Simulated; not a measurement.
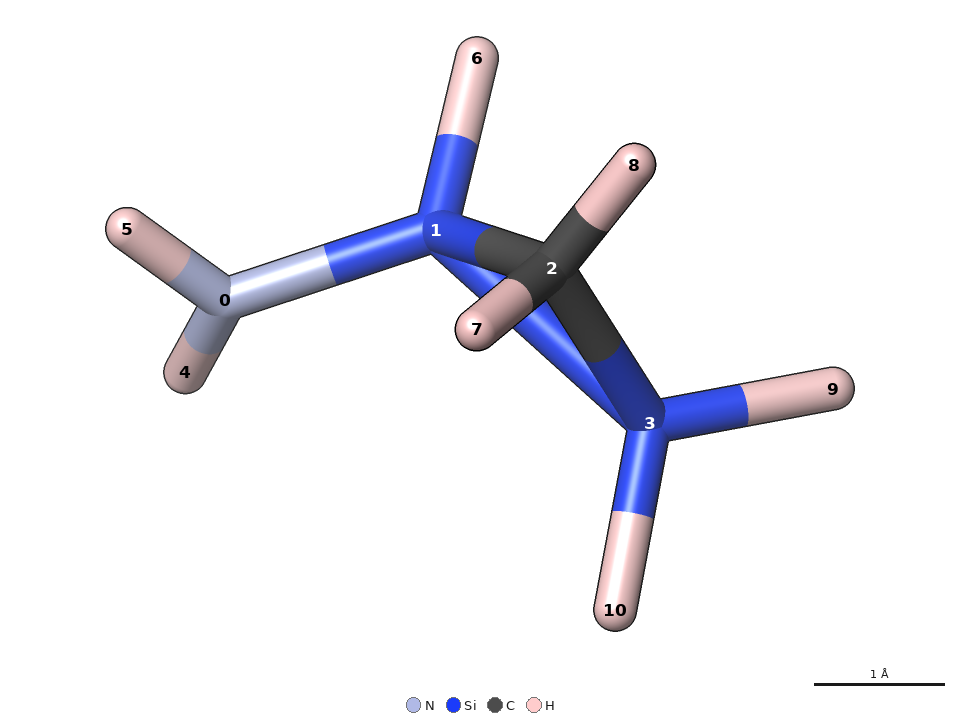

Starting geometry of the run. Atoms are numbered from 0, in the order of the input.

Input file:

```yaml
crystal:
  periodic: [false, false, false]
  atoms:
    - {symbol: N, position_ang: [-1.366514, 1.324519, -0.617099]}
    - {symbol: Si, position_ang: [0.209595, 0.771450, -0.240647]}
    - {symbol: C, position_ang: [0.342793, -0.476429, 1.167189]}
    - {symbol: Si, position_ang: [0.708318, -1.405251, -0.457085]}
    - {symbol: H, position_ang: [-1.688460, 1.324882, -1.569963]}
    - {symbol: H, position_ang: [-1.812567, 2.045560, -0.073053]}
    - {symbol: H, position_ang: [1.300938, 1.781736, -0.227870]}
    - {symbol: H, position_ang: [-0.584666, -0.756389, 1.663551]}
    - {symbol: H, position_ang: [1.159849, -0.365445, 1.877029]}
    - {symbol: H, position_ang: [2.098076, -1.889779, -0.639134]}
    - {symbol: H, position_ang: [-0.302061, -2.411754, -0.862117]}
basis:
  gaussian: {orbitals: def2-SVP}
hamiltonian: {xc: {name: BLYP}}
md: {timestep: 2 fs, n_steps: 20, ensemble: nve, temperature: 1500, initial_velocities: maxwell_boltzmann, seed: 810}
```

Command:

```sh
dft run in.yaml --threads 2 --pin off --events-out ev --progress --plain --max-ram 4352MiB
```

Result (its end):

```
mean field -18386.28304612 eV, -675.6834392748 hartree, gradient 1.6e-5 eV, S^2 0.000000; 1 other end points of the search recorded, 0 dependent functions left out
the calculation of the forces begins
reference -18386.28341942 eV, -675.6834529932 hartree; 24, 24 occupied and 75, 75 virtual orbitals, 1128 factors
md step    20: t =    40.00 fs  T =  1006.5 K  F+E_penalty+E_count = -18386.28304612 eV  E_kin = 1.170923 eV  conserved = -18385.11212354 eV  (30 SCF iters)
Total energy: -18386.28341942 eV, -675.6834529932 hartree
Atom 0 at    -1.423681     1.474146    -0.685183 Å, force    -0.326057     0.727294    -0.469973 eV/Å
Atom 1 at     0.149302     0.801747    -0.193138 Å, force     0.356291     0.127983    -0.624176 eV/Å
Atom 2 at     0.432328    -0.474279     1.200710 Å, force     0.139002    -0.429018    -0.563956 eV/Å
Atom 3 at     0.748794    -1.525204    -0.460757 Å, force     1.116933     1.505114    -0.735937 eV/Å
Atom 4 at    -1.735887     1.137243    -1.682874 Å, force     0.411709     1.351533     2.343726 eV/Å
Atom 5 at    -1.658226     2.502154    -0.335746 Å, force     0.301072    -2.547726    -1.414090 eV/Å
Atom 6 at     1.163995     1.957024    -0.069357 Å, force    -0.172941    -0.545157    -0.155410 eV/Å
Atom 7 at    -0.522553    -0.781118     1.611904 Å, force    -0.782114    -0.424891     0.390473 eV/Å
Atom 8 at     1.174660    -0.435282     2.011309 Å, force     0.243241     0.158378     0.048558 eV/Å
Atom 9 at     2.243728    -1.675628    -1.086006 Å, force    -1.477573    -0.062285     0.894951 eV/Å
Atom 10 at    -0.214941    -2.582407    -0.955510 Å, force     0.190436     0.138775     0.285834 eV/Å
Dipole moment:    -0.212802     0.122739    -0.004551 e Å
```

The run converged.

Time and hardware: the calculation behind this (11 atoms in its input) took 19 s of wall time on 2 threads of Intel Xeon Platinum 8581C. The host was shared with other jobs. The program was a development build.
